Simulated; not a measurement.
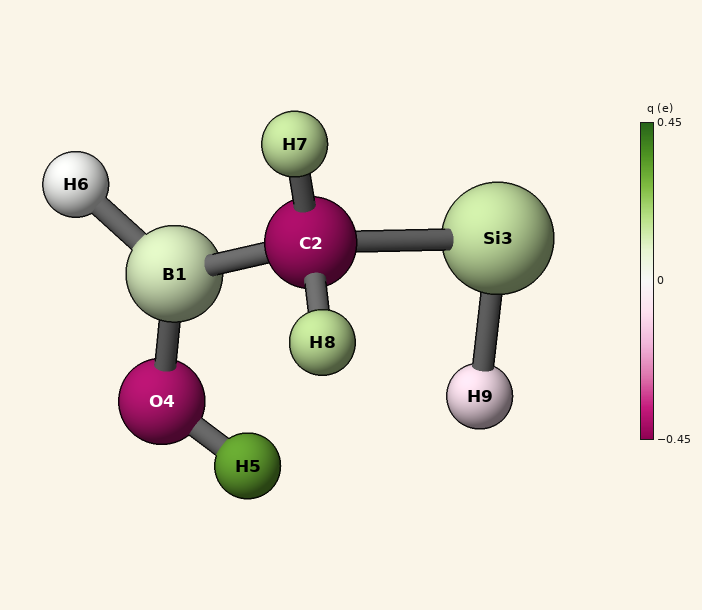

Atoms are coloured by their Mulliken charges. The computed structure is the end point of a PBE0-D4/def2-TZVP optimisation. No frequency run is at hand to confirm it as a minimum. Level of theory: RKS PBE0-D4/def2-TZVP.

Give the Mulliken charges atom by atom.

```
atom  value (e)
  B1       0.11
  C2      −0.40
 Si3       0.14
  O4      −0.38
  H5       0.31
  H6       0.01
  H7       0.14
  H8       0.15
  H9      −0.08
```

Mulliken values depend strongly on the basis set and can even reverse the polarity of a bond.

The PBE0-D4/def2-TZVP run behind this (9 atoms in its input) needed 40 s of wall time on 2 threads of Arm Neoverse V2. The host was shared with other jobs. The program was a development build.
